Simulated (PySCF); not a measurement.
Run report: C5H6FN, excited-state calculation

- system: C5H6FN
- method: TDDFT PBE0/def2-SVPD, vertical, gas phase, core orbitals frozen in the response (PySCF 2.14.0)

The geometry comes from this level: GFN2-xTB.

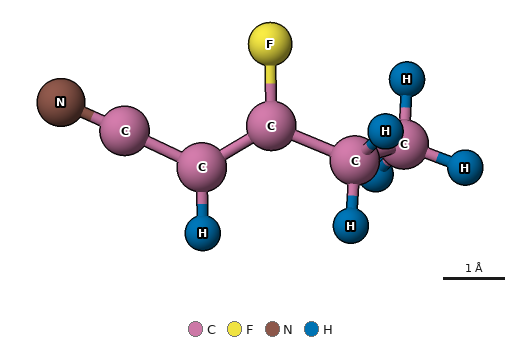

**Figure 1.** The structure (ball-and-stick view, seen at a tilt).

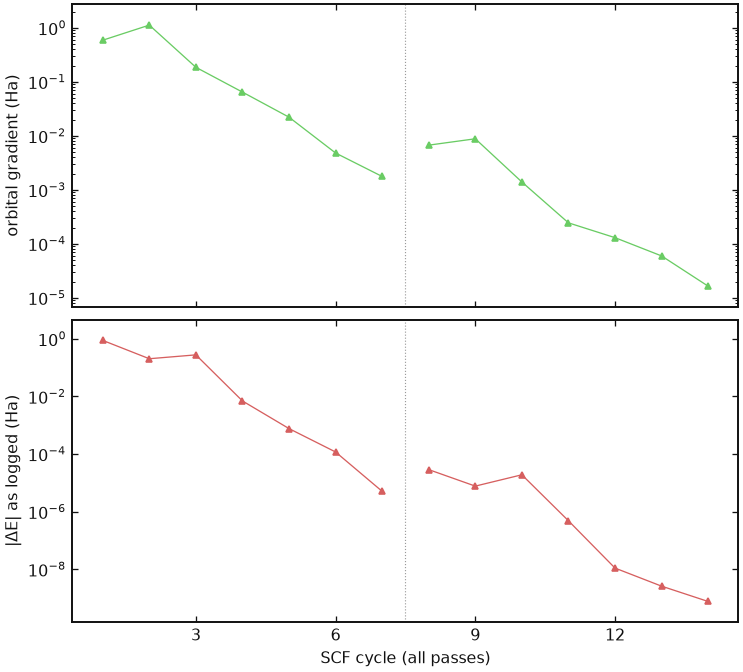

**Figure 2.** Convergence of the self-consistent field: orbital gradient and size of the energy change against the SCF cycle. The dotted line marks the change from a coarse to the final integration grid. The first 7 cycles use a coarse grid, the final grid takes over at cycle 8, and the field converges after 14 cycles in all.

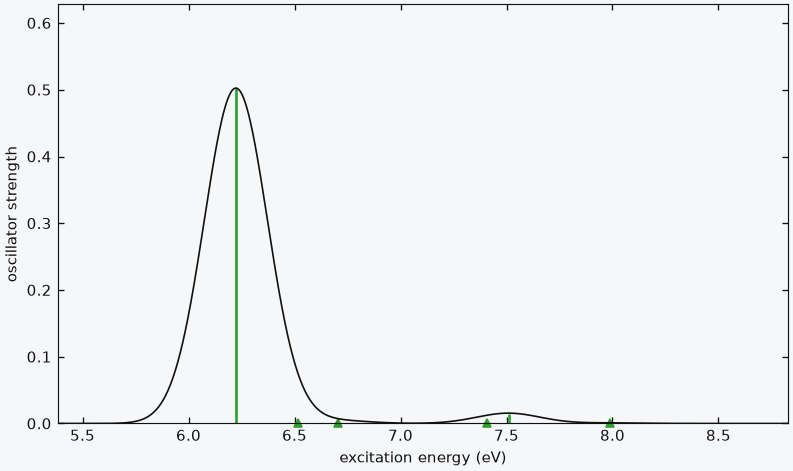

**Figure 3.** Computed excitations as sticks (degenerate states added up, dark ones marked on the axis), with a Gaussian envelope of 0.35 eV full width at half maximum, scaled to the tallest. Of the 6 states the lowest lies at 6.22 eV (f = 0.502); the strongest line is at 6.22 eV, or 199 nm (f = 0.502).

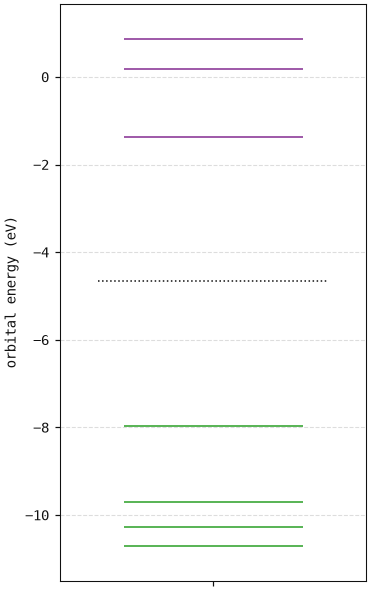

**Figure 4.** Orbital energies near the frontier; the dotted line parts filled from empty levels, and levels within 0.02 eV of each other stand side by side. Highest filled −7.96 eV, lowest empty −1.37 eV, 6.59 eV apart.

The input that produced these results follows, with the program's output.

Input file
```
{"job": {"kind": "uv", "xc": "PBE0", "basis": "def2-SVPD", "nstates": 6, "ntriplets": 2}, "charge": 0, "multiplicity": 1}
C     -1.772281     0.216632     0.681430
C     -0.908981    -0.409678    -0.418079
C      0.452195     0.196545    -0.439584
F      0.458095     1.477638    -0.843740
C      1.596760    -0.400161    -0.098341
C      2.854376     0.229210    -0.146145
N      3.890090     0.718975    -0.183255
H     -1.844318     1.292469     0.540642
H     -1.342358     0.021704     1.661202
H     -2.773313    -0.204901     0.650287
H     -0.825212    -1.485800    -0.266519
H     -1.380528    -0.224290    -1.386878
H      1.591087    -1.427856     0.231252
```

The first line tells a small driver script what to run in PySCF; the rest is the geometry in Å.

Launched with:
```bash
OMP_NUM_THREADS=1 python <driver script> task.json out
```

What the program printed
```
coarse grid: 11304 points
cycle   1  E = -347.9396921415  dE =  8.833e-01  |g| = 5.904e-01  |ddm| = 5.228e+00
cycle   2  E = -347.7357816788  dE =  2.039e-01  |g| = 1.125e+00  |ddm| = 2.128e+00
cycle   3  E = -348.0134777432  dE = -2.777e-01  |g| = 1.861e-01  |ddm| = 1.601e+00
cycle   4  E = -348.0204588679  dE = -6.981e-03  |g| = 6.463e-02  |ddm| = 2.497e-01
cycle   5  E = -348.0212240633  dE = -7.652e-04  |g| = 2.216e-02  |ddm| = 9.845e-02
cycle   6  E = -348.0213420127  dE = -1.179e-04  |g| = 4.808e-03  |ddm| = 4.202e-02
cycle   7  E = -348.0213470915  dE = -5.079e-06  |g| = 1.768e-03  |ddm| = 9.445e-03
final grid: 110872 points
cycle   8  E = -348.0679213432  dE = -2.880e-05  |g| = 6.722e-03  |ddm| = 1.031e-01
cycle   9  E = -348.0679136424  dE =  7.701e-06  |g| = 8.822e-03  |ddm| = 2.345e-02
cycle  10  E = -348.0679326912  dE = -1.905e-05  |g| = 1.397e-03  |ddm| = 1.347e-02
cycle  11  E = -348.0679331736  dE = -4.824e-07  |g| = 2.445e-04  |ddm| = 2.362e-03
cycle  12  E = -348.0679331846  dE = -1.098e-08  |g| = 1.300e-04  |ddm| = 4.847e-04
cycle  13  E = -348.0679331872  dE = -2.588e-09  |g| = 5.966e-05  |ddm| = 1.968e-04
cycle  14  E = -348.0679331879  dE = -7.601e-10  |g| = 1.641e-05  |ddm| = 8.853e-05
converged SCF energy = -348.0679331879

Static polarisability (au): isotropic 67.772, principal 49.300 55.649 98.368

Singlet excitations
state   eV       nm        f      main configurations
  1   6.2231    199.2   0.50250   H->L 0.92
  2   6.5174    190.2   0.00121   H-1->L 0.81, H->L+1 0.10
  3   6.7037    184.9   0.00413   H->L+1 0.64, H-1->L 0.17, H->L+2 0.16
  4   7.4057    167.4   0.00080   H->L+2 0.52, H->L+1 0.21, H->L+3 0.14
  5   7.5128    165.0   0.01490   H-2->L 0.93
  6   7.9889    155.2   0.00092   H-5->L 0.80

Triplet excitations (Tamm-Dancoff, eV): 3.7419 6.0550
```

Key numbers

| quantity | value |
| --- | --- |
| outcome | converged |
| total energy | −348.067933 hartree |
| HOMO | −7.96 eV |
| LUMO | −1.37 eV |
| dipole moment | 5.64 D |
| mean polarisability | 67.77 a.u. |
| lowest singlet excitation | 6.22 eV |
| hardware | 1 CPU thread, shared host |
| wall time | 38 s |
| peak memory | 0.77 GiB |

Hardware: one thread of Arm Neoverse N1. The machine was shared with other jobs.
